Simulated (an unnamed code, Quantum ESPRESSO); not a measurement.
# Tuning the work function of Ir(111), part 5 of 7

Wanted: work-function changes of Ir(111) along a row of adsorbates.

Quantum ESPRESSO 7.5; plane-wave DFT, LDA, GBRV ultrasoft pseudopotentials; geometry by the unnamed code with PAW datasets.

So far. Step 6 (SCF with pw.x, Ag overlayer): The covered face stands at 5.29 eV against 5.90 eV when clean. Step 6 (SCF with pw.x, Ag overlayer): Inside the slab this potential holds the local part of the pseudopotentials, which can be repulsive at the nuclei; only its value in the vacuum has a meaning of its own.

**7. Projections on atomic orbitals, Ag overlayer**

File Ag.pdos.in:

```
&projwfc
  prefix = 'Ag.esm'
  outdir = './out'
  filpdos = 'Ag.pdos'
  Emin = -13.587
  Emax = -1.587
  DeltaE = 0.1
  ngauss = 0
  degauss = 0.01
/
```

Launch:

```bash
$ OMP_NUM_THREADS=1 mpirun -n 4 projwfc.x -in Ag.pdos.in > Ag.pdos.out
```

Numbers of over 12 decimals in the logs are rounded to 6 here.

The log of the run:

```text
[banner, memory and clock lines left out]
Program PROJWFC v.7.5 starts

          URL

     ./out/Ag.esm.save/

     IMPORTANT: XC functional enforced from input :
     Exchange-correlation= PZ
                           (   1   1   0   0   0   0   0)
     Any further DFT definition will be discarded
     Please, verify this is what you really want

     negative rho (up, down):  1.555E+00 0.000E+00

     Gaussian broadening (read from input): ngauss,degauss=   0    0.010000

     Calling projwave ....
     one sub-group per band group will be used

     linear algebra parallelized on   4 procs

  Problem Sizes
  natomwfc =           73
  nx       =           37
  nbnd     =           56
  nkstot   =           19
  npwx     =         1331
  nkb      =          123

     Atomic states used for projection
     (read from pseudopotential files):

     state #   1: atom   1 (Ir ), wfc  1 (l=1 m= 1)
     state #   2: atom   1 (Ir ), wfc  1 (l=1 m= 2)
     state #   3: atom   1 (Ir ), wfc  1 (l=1 m= 3)
     state #   4: atom   1 (Ir ), wfc  2 (l=2 m= 1)
     state #   5: atom   1 (Ir ), wfc  2 (l=2 m= 2)
     state #   6: atom   1 (Ir ), wfc  2 (l=2 m= 3)
     state #   7: atom   1 (Ir ), wfc  2 (l=2 m= 4)
     state #   8: atom   1 (Ir ), wfc  2 (l=2 m= 5)
     state #   9: atom   1 (Ir ), wfc  3 (l=0 m= 1)
     state #  10: atom   1 (Ir ), wfc  4 (l=1 m= 1)
     state #  11: atom   1 (Ir ), wfc  4 (l=1 m= 2)
     state #  12: atom   1 (Ir ), wfc  4 (l=1 m= 3)
     state #  13: atom   2 (Ir ), wfc  1 (l=1 m= 1)
     state #  14: atom   2 (Ir ), wfc  1 (l=1 m= 2)
     state #  15: atom   2 (Ir ), wfc  1 (l=1 m= 3)
     state #  16: atom   2 (Ir ), wfc  2 (l=2 m= 1)
     state #  17: atom   2 (Ir ), wfc  2 (l=2 m= 2)
     state #  18: atom   2 (Ir ), wfc  2 (l=2 m= 3)
     state #  19: atom   2 (Ir ), wfc  2 (l=2 m= 4)
     state #  20: atom   2 (Ir ), wfc  2 (l=2 m= 5)
     state #  21: atom   2 (Ir ), wfc  3 (l=0 m= 1)
     state #  22: atom   2 (Ir ), wfc  4 (l=1 m= 1)
     state #  23: atom   2 (Ir ), wfc  4 (l=1 m= 2)
     state #  24: atom   2 (Ir ), wfc  4 (l=1 m= 3)
     state #  25: atom   3 (Ir ), wfc  1 (l=1 m= 1)
     state #  26: atom   3 (Ir ), wfc  1 (l=1 m= 2)
     state #  27: atom   3 (Ir ), wfc  1 (l=1 m= 3)
     state #  28: atom   3 (Ir ), wfc  2 (l=2 m= 1)
     state #  29: atom   3 (Ir ), wfc  2 (l=2 m= 2)
     state #  30: atom   3 (Ir ), wfc  2 (l=2 m= 3)
     state #  31: atom   3 (Ir ), wfc  2 (l=2 m= 4)
     state #  32: atom   3 (Ir ), wfc  2 (l=2 m= 5)
     state #  33: atom   3 (Ir ), wfc  3 (l=0 m= 1)
     state #  34: atom   3 (Ir ), wfc  4 (l=1 m= 1)
     state #  35: atom   3 (Ir ), wfc  4 (l=1 m= 2)
     state #  36: atom   3 (Ir ), wfc  4 (l=1 m= 3)
     state #  37: atom   4 (Ir ), wfc  1 (l=1 m= 1)
     state #  38: atom   4 (Ir ), wfc  1 (l=1 m= 2)
     state #  39: atom   4 (Ir ), wfc  1 (l=1 m= 3)
     state #  40: atom   4 (Ir ), wfc  2 (l=2 m= 1)
     state #  41: atom   4 (Ir ), wfc  2 (l=2 m= 2)
     state #  42: atom   4 (Ir ), wfc  2 (l=2 m= 3)
     state #  43: atom   4 (Ir ), wfc  2 (l=2 m= 4)
     state #  44: atom   4 (Ir ), wfc  2 (l=2 m= 5)
     state #  45: atom   4 (Ir ), wfc  3 (l=0 m= 1)
     state #  46: atom   4 (Ir ), wfc  4 (l=1 m= 1)
     state #  47: atom   4 (Ir ), wfc  4 (l=1 m= 2)
     state #  48: atom   4 (Ir ), wfc  4 (l=1 m= 3)
     state #  49: atom   5 (Ir ), wfc  1 (l=1 m= 1)
     state #  50: atom   5 (Ir ), wfc  1 (l=1 m= 2)
     state #  51: atom   5 (Ir ), wfc  1 (l=1 m= 3)
     state #  52: atom   5 (Ir ), wfc  2 (l=2 m= 1)
     state #  53: atom   5 (Ir ), wfc  2 (l=2 m= 2)
     state #  54: atom   5 (Ir ), wfc  2 (l=2 m= 3)
     state #  55: atom   5 (Ir ), wfc  2 (l=2 m= 4)
     state #  56: atom   5 (Ir ), wfc  2 (l=2 m= 5)
     state #  57: atom   5 (Ir ), wfc  3 (l=0 m= 1)
     state #  58: atom   5 (Ir ), wfc  4 (l=1 m= 1)
     state #  59: atom   5 (Ir ), wfc  4 (l=1 m= 2)
     state #  60: atom   5 (Ir ), wfc  4 (l=1 m= 3)
     state #  61: atom   6 (Ag ), wfc  1 (l=0 m= 1)
     state #  62: atom   6 (Ag ), wfc  2 (l=1 m= 1)
     state #  63: atom   6 (Ag ), wfc  2 (l=1 m= 2)
     state #  64: atom   6 (Ag ), wfc  2 (l=1 m= 3)
     state #  65: atom   6 (Ag ), wfc  3 (l=2 m= 1)
     state #  66: atom   6 (Ag ), wfc  3 (l=2 m= 2)
     state #  67: atom   6 (Ag ), wfc  3 (l=2 m= 3)
     state #  68: atom   6 (Ag ), wfc  3 (l=2 m= 4)
     state #  69: atom   6 (Ag ), wfc  3 (l=2 m= 5)
     state #  70: atom   6 (Ag ), wfc  4 (l=0 m= 1)
     state #  71: atom   6 (Ag ), wfc  5 (l=1 m= 1)
     state #  72: atom   6 (Ag ), wfc  5 (l=1 m= 2)
     state #  73: atom   6 (Ag ), wfc  5 (l=1 m= 3)

[... projections of each state ...]
Lowdin Charges:

     Atom #   1: total charge =  14.9970, s =  0.4279,
     Atom #   1: total charge =  14.9970, p =  6.9338, pz=  2.2193, px=  2.3573, py=  2.3573,
     Atom #   1: total charge =  14.9970, d =  7.6353, dz2=  1.5138, dxz=  1.5921, dyz=  1.5921, dx2-y2=  1.4686, dxy=  1.4686,
     Atom #   2: total charge =  14.9750, s =  0.3356,
     Atom #   2: total charge =  14.9750, p =  7.0327, pz=  2.3543, px=  2.3392, py=  2.3392,
     Atom #   2: total charge =  14.9750, d =  7.6066, dz2=  1.4720, dxz=  1.5511, dyz=  1.5511, dx2-y2=  1.5162, dxy=  1.5162,
     Atom #   3: total charge =  14.9878, s =  0.3363,
     Atom #   3: total charge =  14.9878, p =  7.0299, pz=  2.3412, px=  2.3444, py=  2.3444,
     Atom #   3: total charge =  14.9878, d =  7.6215, dz2=  1.4501, dxz=  1.5617, dyz=  1.5617, dx2-y2=  1.5240, dxy=  1.5240,
     Atom #   4: total charge =  14.9732, s =  0.3349,
     Atom #   4: total charge =  14.9732, p =  7.0279, pz=  2.3460, px=  2.3410, py=  2.3410,
     Atom #   4: total charge =  14.9732, d =  7.6104, dz2=  1.4645, dxz=  1.5571, dyz=  1.5571, dx2-y2=  1.5159, dxy=  1.5159,
     Atom #   5: total charge =  15.0442, s =  0.3532,
     Atom #   5: total charge =  15.0442, p =  7.0192, pz=  2.3177, px=  2.3507, py=  2.3507,
     Atom #   5: total charge =  15.0442, d =  7.6718, dz2=  1.5059, dxz=  1.6036, dyz=  1.6036, dx2-y2=  1.4793, dxy=  1.4793,
     Atom #   6: total charge =  18.9552, s =  2.3988,
     Atom #   6: total charge =  18.9552, p =  6.8671, pz=  2.2104, px=  2.3283, py=  2.3283,
     Atom #   6: total charge =  18.9552, d =  9.6892, dz2=  1.9498, dxz=  1.9471, dyz=  1.9471, dx2-y2=  1.9226, dxy=  1.9226,
     Spilling Parameter:   0.0007

Note: The following floating-point exceptions are signalling: IEEE_DIVIDE_BY_ZERO IEEE_UNDERFLOW_FLAG
Note: The following floating-point exceptions are signalling: IEEE_DIVIDE_BY_ZERO IEEE_UNDERFLOW_FLAG
Note: The following floating-point exceptions are signalling: IEEE_DIVIDE_BY_ZERO IEEE_UNDERFLOW_FLAG
Note: The following floating-point exceptions are signalling: IEEE_DIVIDE_BY_ZERO IEEE_UNDERFLOW_FLAG
```

Read from the output:

```
spilling of the projection : 7.00e-4
```

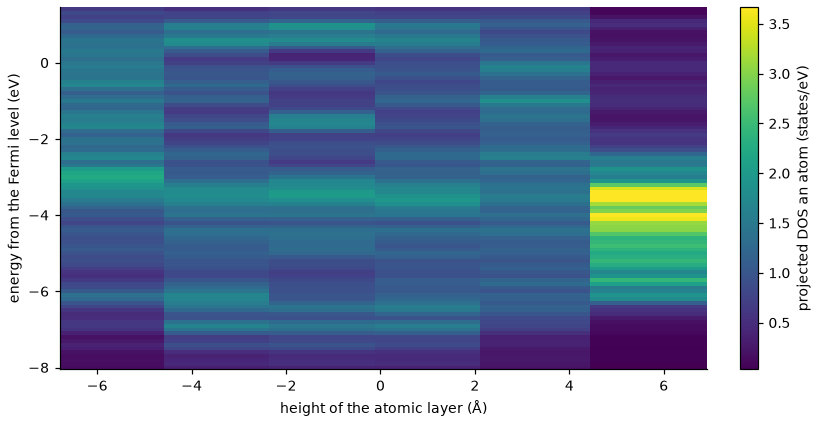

Projected DOS an atom over height of the atomic layer and energy from the Fermi level. Columns are the atomic layers from the bottom up.

The atomic orbitals miss 0.1 % of the occupied states; for empty states the projections can miss much more.

**8. Geometry from the unnamed code, Au overlayer**

Level of this step: plane-wave DFT, PBE, unnamed-code PAW (unnamed code).

System of this step: Ir(111), 5 layers, one monolayer of Au on fcc sites. The cell holds 6 atoms: 5 Ir and 1 Au. Its edges and angles: a = 2.715 Å, b = 2.715 Å, c = 27.868 Å, α = 90.0°, β = 90.0°, γ = 60.0°. It derives from Ir. Vacuum lies along c.

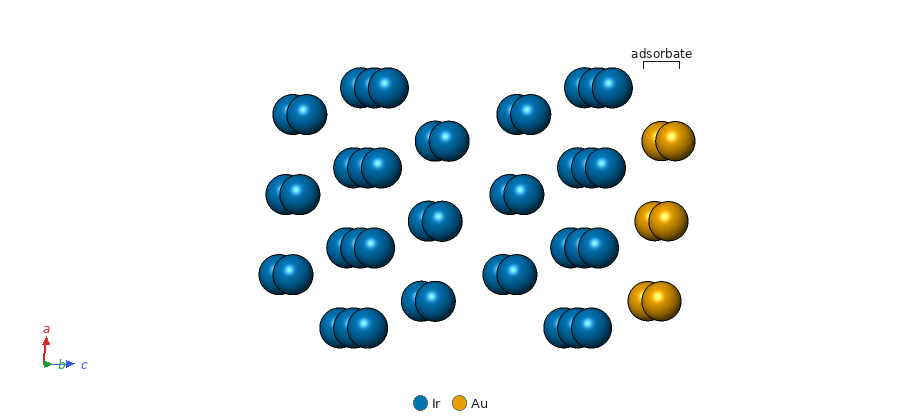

The cell of this step (iridium blue, gold orange). 3×2×1 cells are drawn. Some periodic images of atoms are drawn too.

File input.yaml:

```yaml
crystal:
  lattice:
    - [2.7152900398, 0.0, 0.0]
    - [1.3576450199, 2.3515101531, 0.0]
    - [0.0, 0.0, 27.8681001348]
  atoms:
    - { symbol: Ir, position: [0.6666666667, 0.6666666667, 0.2978315694] }
    - { symbol: Ir, position: [0.0, 0.0, 0.3773857917] }
    - { symbol: Ir, position: [0.3333333333, 0.3333333333, 0.4569400141] }
    - { symbol: Ir, position: [0.6666666667, 0.6666666667, 0.5364942364] }
    - { symbol: Ir, position: [0.0, 0.0, 0.6160484587] }
    - { symbol: Au, position: [0.3333333333, 0.3333333333, 0.6979953127] }
kpoints:
  mp_grid: { grid: [12, 12, 1] }
hamiltonian:
  xc: pbe
scf:
  occupations: { method: fermi_dirac, width: 0.1 }
  convergence: { dr2_threshold: 1.0e-08 }
efield:
  axis: 3
  dipole_correction: true
  ramp_position: 0.97
  ramp_width: 0.04
relax:
  f_tol: 0.01
  constraints: [{ sites: [0, 1, 2] }]
output:
  write_potential: true
  write_density: true
  volumetric_format: npy
```

Launch:

```bash
$ dft run input.yaml --threads 4 --pin off --max-ram 8192MiB --backend cpu --events-out ev --progress --plain --runs-dir out
```

The log of the run:

```text
[...]
Crystal: 6 atoms, lattice volume = 177.939 Å³
Basis set: ecut = 420 eV, 3519 PW (Γ), exchange–correlation on 40×40×384 points (8 copies of the dense FFT grid, shifted against one another)
Bands: 63, of which v1, the nominal top of the filled ones, is band 52 counted from 1 (51 counted from 0)
Symmetry: 6 space group operations
[...]
atoms:
    - { symbol: Ir, position: [0.666667, 0.666667, 0.2978315694] }
    - { symbol: Ir, position: [0.0, 0.0, 0.377386] }
    - { symbol: Ir, position: [0.333333, 0.333333, 0.4569400141] }
    - { symbol: Ir, position: [0.666667, 0.666667, 0.537663] }
    - { symbol: Ir, position: [5.001626344119695e-19, 0, 0.616429] }
    - { symbol: Au, position: [0.333333, 0.333333, 0.706979] }
[key lines of the parts left out:]
SCF converged after 7 iterations
Free energy (F): -72824.348702 eV
Fermi energy:    9.425720 eV
Dipole field:    D = 0.006440 V/Å  (p = 0.006333 e·Å, saw-weighted, corrected)
Work function:   Φ+ = 5.3435 eV   Φ− = 5.5230 eV
```

Wall time 21 s (4 threads); peak memory 0.61 GiB.

Step by step:

| step | energy less that of the first step (eV) | largest force component (eV/Å) |
| --- | --- | --- |
| 1 | 0.0000 | 1.3994 |
| 2 | -0.1125 | 0.8114 |
| 3 | -0.1227 | 0.4117 |
| 4 | -0.1397 | 0.0365 |
| 5 | -0.1398 | 0.0026 |

Forces are held to the 6 operations that the run works with; a distortion that breaks them can't arise in this run.

The atoms that moved most (Å):

| atom | dx | dy | dz | length |
| --- | --- | --- | --- | --- |
| Au6 | 0.000 | 0.000 | 0.250 | 0.250 |
| Ir4 | 0.000 | 0.000 | 0.033 | 0.033 |
| Ir5 | 0.000 | 0.000 | 0.011 | 0.011 |

The relaxed structure:

```cif
data_structure
_symmetry_space_group_name_H-M 'P 1'
_symmetry_Int_Tables_number 1
_cell_length_a 2.7153
_cell_length_b 2.7153
_cell_length_c 27.8681
_cell_angle_alpha 90.000
_cell_angle_beta 90.000
_cell_angle_gamma 60.000
_cell_volume 177.94
loop_
_atom_site_label
_atom_site_type_symbol
_atom_site_fract_x
_atom_site_fract_y
_atom_site_fract_z
_atom_site_occupancy
Ir1 Ir 0.66667 0.66667 0.29783 1
Ir2 Ir 0.00000 0.00000 0.37739 1
Ir3 Ir 0.33333 0.33333 0.45694 1
Ir4 Ir 0.66667 0.66667 0.53766 1
Ir5 Ir 0.00000 0.00000 0.61643 1
Au6 Au 0.33333 0.33333 0.70698 1
```

The relaxation lowers the energy by 23 meV an atom. Held were the atoms numbered 1, 2 and 3; the forces quoted are those on the free ones.

Numbers from this step:

- free energy: -72824.3487 eV
- energy at zero smearing: -72824.2542 eV
- smearing term TS: 0.1890 eV
- Fermi energy: 9.426 eV
- work function of the upper face: 5.344 eV
- work function of the lower face: 5.523 eV
- dipole along the normal: 0.006333 e·Å

**9. Self-consistent run, Au overlayer**

Level of this step: plane-wave DFT, LDA, GBRV ultrasoft pseudopotentials (Quantum ESPRESSO 7.5).

File Au.esm.in:

```
&control
  prefix = 'Au.esm'
  outdir = './out'
  pseudo_dir = './pseudo'
  calculation = 'scf'
  tprnfor = .true.
/
&system
  ibrav = 0
  nat = 6
  ntyp = 2
  ecutwfc = 40
  ecutrho = 200
  occupations = 'smearing'
  smearing = 'mv'
  degauss = 0.02
  assume_isolated = 'esm'
  esm_bc = 'bc1'
/
&electrons
  conv_thr = 1e-07
  mixing_beta = 0.4
  electron_maxstep = 120
  mixing_mode = 'local-TF'
/
ATOMIC_SPECIES
  Ir  192.2170  ir_lda_v1.2.uspp.F.UPF
  Au  196.9666  au_lda_v1.uspp.F.UPF
CELL_PARAMETERS angstrom
  2.71529003979442 0.00000000000000 0.00000000000000
  1.35764501989721 2.35151015310483 0.00000000000000
  0.00000000000000 0.00000000000000 27.86810013480000
ATOMIC_POSITIONS crystal
  Ir  0.666666666667 0.666666666667 -0.204573559424
  Ir  0.000000000000 0.000000000000 -0.125019337124
  Ir  0.333333333333 0.333333333333 -0.045465114724
  Ir  0.666666666667 0.666666666667 0.035258192347
  Ir  0.000000000000 0.000000000000 0.114023467197
  Au  0.333333333333 0.333333333333 0.204573559424
K_POINTS automatic
  12 12 1 0 0 0
```

Launch:

```bash
$ OMP_NUM_THREADS=1 mpirun -n 4 pw.x -nk 4 -in Au.esm.in > Au.esm.out
```

The log of the run:

```text
[banner, memory and clock lines left out]
Program PWSCF v.7.5 starts

          URL

     Message from routine setup:
     using ibrav=0 with symmetry is DISCOURAGED, use correct ibrav instead

     G-vector sticks info

     bravais-lattice index     =            0
     lattice parameter (alat)  =       5.1312  a.u.
     unit-cell volume          =    1200.7900 (a.u.)^3
     number of atoms/cell      =            6
     number of atomic types    =            2
     number of electrons       =        86.00
     number of Kohn-Sham states=           52
     kinetic-energy cutoff     =      40.0000  Ry
     charge density cutoff     =     200.0000  Ry
     scf convergence threshold =      1.0E-07
     mixing beta               =       0.4000
     number of iterations used =            8  local-TF  mixing
     Exchange-correlation= SLA  PZ   NOGX NOGC
                           (   1   1   0   0   0   0   0)

     Effective Screening Medium Method
     Boundary Conditions: Vacuum-Slab-Vacuum
     total charge in unit cell        =   0.0000
     grid points for fit at edges     =        4

     celldm(1)=   5.131155  celldm(2)=   0.000000  celldm(3)=   0.000000
     celldm(4)=   0.000000  celldm(5)=   0.000000  celldm(6)=   0.000000

     crystal axes: (cart. coord. in units of alat)
               a(1) = (   1.000000   0.000000   0.000000 )
               a(2) = (   0.500000   0.866025   0.000000 )
               a(3) = (   0.000000   0.000000  10.263397 )

     reciprocal axes: (cart. coord. in units 2 pi/alat)
               b(1) = (  1.000000 -0.577350  0.000000 )
               b(2) = (  0.000000  1.154701  0.000000 )
               b(3) = (  0.000000  0.000000  0.097434 )

     PseudoPot. # 1 for Ir read from file:
     ./pseudo/ir_lda_v1.2.uspp.F.UPF
     Pseudo is Ultrasoft + core correction, Zval = 15.0
     Generated by new atomic code, or converted to UPF format
     Using radial grid of  983 points,  7 beta functions with:
                l(1) =   0
                l(2) =   0
                l(3) =   1
                l(4) =   1
                l(5) =   1
                l(6) =   2
                l(7) =   2
     Q(r) pseudized with  8 coefficients,  rinner =    1.400   1.400   1.400
                                                       1.400   1.400

     PseudoPot. # 2 for Au read from file:
     ./pseudo/au_lda_v1.uspp.F.UPF
     Pseudo is Ultrasoft + core correction, Zval = 11.0
     Generated by new atomic code, or converted to UPF format
     Using radial grid of  985 points,  7 beta functions with:
                l(1) =   0
                l(2) =   0
                l(3) =   1
                l(4) =   1
                l(5) =   2
                l(6) =   2
                l(7) =   3
     Q(r) pseudized with  6 coefficients,  rinner =    1.900   1.900   1.900
[...]
Davidson diagonalization with overlap
     ethr =  4.64E-04,  avg # of iterations =  1.0

     negative rho (up, down):  1.590E+00 0.000E+00

     total energy              =   -1024.18686160 Ry
     estimated scf accuracy    <       2.93572501 Ry

     iteration #113     ecut=    40.00 Ry     beta= 0.40
     Davidson diagonalization with overlap
     ethr =  4.64E-04,  avg # of iterations =  1.0

     negative rho (up, down):  1.576E+00 0.000E+00

     total energy              =   -1024.15942895 Ry
     estimated scf accuracy    <       0.80087097 Ry

     iteration #114     ecut=    40.00 Ry     beta= 0.40
     Davidson diagonalization with overlap
     ethr =  4.64E-04,  avg # of iterations =  1.0

     negative rho (up, down):  1.570E+00 0.000E+00

     total energy              =   -1024.19550283 Ry
     estimated scf accuracy    <       0.06834194 Ry

     iteration #115     ecut=    40.00 Ry     beta= 0.40
     Davidson diagonalization with overlap
     c_bands:  3 eigenvalues not converged
     ethr =  7.95E-05,  avg # of iterations = 12.6

     negative rho (up, down):  1.570E+00 0.000E+00

     total energy              =   -1024.17517065 Ry
     estimated scf accuracy    <       0.31740081 Ry

     iteration #116     ecut=    40.00 Ry     beta= 0.40
     Davidson diagonalization with overlap
     ethr =  7.95E-05,  avg # of iterations =  1.8

     negative rho (up, down):  1.560E+00 0.000E+00

     total energy              =   -1024.17695602 Ry
     estimated scf accuracy    <       0.00819225 Ry

     iteration #117     ecut=    40.00 Ry     beta= 0.40
     Davidson diagonalization with overlap
     c_bands:  1 eigenvalues not converged
     c_bands:  1 eigenvalues not converged
     ethr =  9.53E-06,  avg # of iterations = 15.8

     negative rho (up, down):  1.557E+00 0.000E+00

     total energy              =   -1024.18418931 Ry
     estimated scf accuracy    <       0.00110963 Ry

     iteration #118     ecut=    40.00 Ry     beta= 0.40
     Davidson diagonalization with overlap
     ethr =  1.29E-06,  avg # of iterations = 14.4

     negative rho (up, down):  1.556E+00 0.000E+00

     total energy              =   -1024.18399322 Ry
     estimated scf accuracy    <       0.02438595 Ry

     iteration #119     ecut=    40.00 Ry     beta= 0.40
     Davidson diagonalization with overlap
     ethr =  1.29E-06,  avg # of iterations =  6.5

     negative rho (up, down):  1.553E+00 0.000E+00

     total energy              =   -1024.18499076 Ry
     estimated scf accuracy    <       0.00316177 Ry

     iteration #120     ecut=    40.00 Ry     beta= 0.40
     Davidson diagonalization with overlap
     ethr =  1.29E-06,  avg # of iterations =  4.3

     negative rho (up, down):  1.553E+00 0.000E+00

     total energy              =   -1024.18480231 Ry
     estimated scf accuracy    <       0.01065036 Ry

     End of self-consistent calculation

     convergence NOT achieved after 120 iterations: stopping

     XML data file, charge density

Note: The following floating-point exceptions are signalling: IEEE_DIVIDE_BY_ZERO IEEE_UNDERFLOW_FLAG
Note: The following floating-point exceptions are signalling: IEEE_DIVIDE_BY_ZERO IEEE_UNDERFLOW_FLAG
Note: The following floating-point exceptions are signalling: IEEE_DIVIDE_BY_ZERO IEEE_UNDERFLOW_FLAG
Note: The following floating-point exceptions are signalling: IEEE_DIVIDE_BY_ZERO IEEE_UNDERFLOW_FLAG
```

The run ended without convergence. The estimated SCF accuracy went from 2.98e+03 Ry in the first cycle kept to 0.00111 Ry at best and 0.0107 Ry in the last.

More iterations help only where the error still falls; otherwise the mixing, the start or the set-up has to change.

(Continued in part 6 of 7.)

[Logs are printed without paths, hosts, clocks, repeated set-up lines and the standing remarks that a program may print on its own settings, such as how far it seeks lower states.]

[Hosts, paths, dates, database ids (printed as entryN), source tags and the programs' standing remarks are cut or masked in the printed files.]

[Maps of the electrostatic potential energy from the unnamed code leave out the sawtooth potential of an applied field or a dipole correction, so their vacuum need not be flat; planar profiles and work functions include it.]
